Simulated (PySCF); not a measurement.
# C$_{5}$H$_{15}$OPSi: what the fields show

```json
{"atom": "C", "x (Å)": "3.5708", "y (Å)": "-0.0003", "z (Å)": "-0.1073"}
{"atom": "C", "x (Å)": "2.4693", "y (Å)": "-0.8395", "z (Å)": "-0.7506"}
{"atom": "O", "x (Å)": "1.2684", "y (Å)": "-0.8662", "z (Å)": "-0.0155"}
{"atom": "C", "x (Å)": "0.5245", "y (Å)": "0.3365", "z (Å)": "0.0104"}
{"atom": "Si", "x (Å)": "-1.0917", "y (Å)": "-0.2006", "z (Å)": "0.8994"}
{"atom": "P", "x (Å)": "-0.6269", "y (Å)": "-2.3839", "z (Å)": "0.9971"}
{"atom": "C", "x (Å)": "-2.6474", "y (Å)": "0.3667", "z (Å)": "-0.0661"}
{"atom": "C", "x (Å)": "-2.8318", "y (Å)": "1.8809", "z (Å)": "-0.0708"}
{"atom": "H", "x (Å)": "4.4975", "y (Å)": "-0.1349", "z (Å)": "-0.6589"}
{"atom": "H", "x (Å)": "3.7219", "y (Å)": "-0.3147", "z (Å)": "0.9226"}
{"atom": "H", "x (Å)": "3.3132", "y (Å)": "1.0565", "z (Å)": "-0.1177"}
{"atom": "H", "x (Å)": "2.2717", "y (Å)": "-0.4745", "z (Å)": "-1.7713"}
{"atom": "H", "x (Å)": "2.7835", "y (Å)": "-1.8853", "z (Å)": "-0.8072"}
{"atom": "H", "x (Å)": "1.0593", "y (Å)": "1.1203", "z (Å)": "0.5562"}
{"atom": "H", "x (Å)": "0.3599", "y (Å)": "0.6997", "z (Å)": "-1.0131"}
{"atom": "H", "x (Å)": "-1.1361", "y (Å)": "0.3799", "z (Å)": "2.2531"}
{"atom": "H", "x (Å)": "-0.8346", "y (Å)": "-2.6164", "z (Å)": "-0.3515"}
{"atom": "H", "x (Å)": "-1.9176", "y (Å)": "-2.7957", "z (Å)": "1.3094"}
{"atom": "H", "x (Å)": "-3.5303", "y (Å)": "-0.0978", "z (Å)": "0.3748"}
{"atom": "H", "x (Å)": "-2.5953", "y (Å)": "0.0105", "z (Å)": "-1.0973"}
{"atom": "H", "x (Å)": "-3.7199", "y (Å)": "2.1592", "z (Å)": "-0.6355"}
{"atom": "H", "x (Å)": "-1.9723", "y (Å)": "2.3716", "z (Å)": "-0.5210"}
{"atom": "H", "x (Å)": "-2.9409", "y (Å)": "2.2551", "z (Å)": "0.9436"}
```

Geometry: GFN2-xTB.

Level of theory: PBE0/pcSseg-1, SCF density, gas phase, non-relativistic (PySCF).

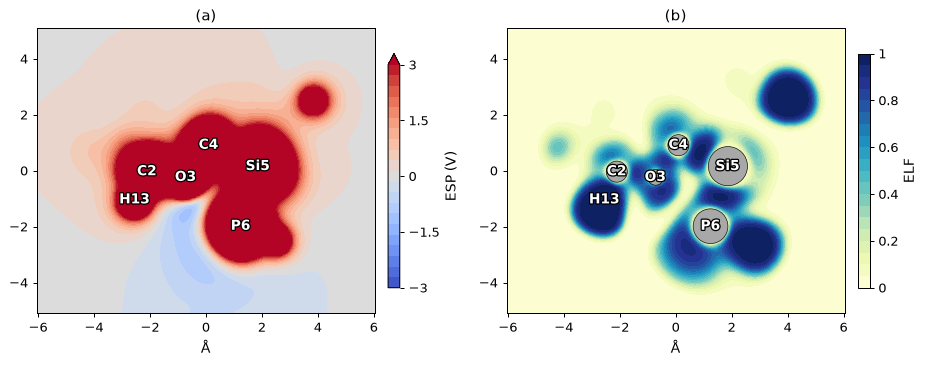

Figure 1. (a) electrostatic potential; (b) ELF on the plane of atoms C4, Si5 and P6. Grey discs cover the atomic cores in the ELF map.

### Read the bonding off the picture.

The plane passes through C, O, Si, P and H nuclei. C–O (1.41 Å): the ELF peaks at about 0.90 between the atoms, as expected for a polar covalent bond. C–Si (1.92 Å): the ELF peaks at about 1 between the atoms: localised, covalent bonding. Si–P (2.23 Å): the ELF peaks at about 0.95 between the atoms: a shared electron pair. C–H (1.09 Å): the ELF climbs to about 1 towards the hydrogen, as it does in any bond to H; a covalent bond by its length. The ELF also peaks beside P6, away from the bonds: lone-pair regions. In this plane, outside the dense part of the molecule, the potential is most negative (−1.2 V) near O3.

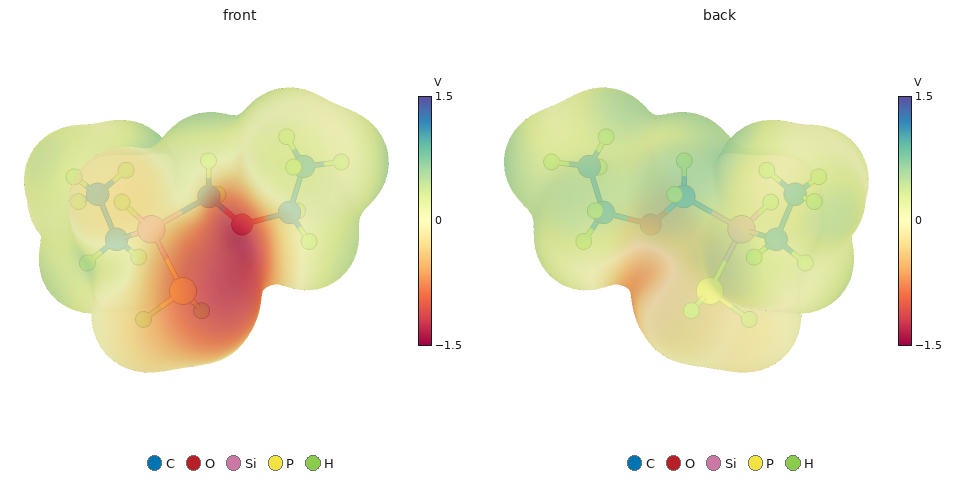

Figure 2. The electrostatic potential painted on the density surface at 0.001 e/bohr³, seen from the front and from behind; the colour scale runs from red (negative) to blue (positive).

### Describe the electrostatic potential map.

The most negative region (about −1.3 V) lies over O3 and P6, the most positive (about +0.6 V) over the C, H and Si atoms.

### How polar is the molecule by this calculation?

Its dipole moment is 2.50 D.

Run time: the PBE0/pcSseg-1 NMR shielding run behind this (23 atoms in its input) took 61 s on one thread of Arm Neoverse V1, with a peak memory of 1 GiB. The host was shared with other jobs, which can slow a run.
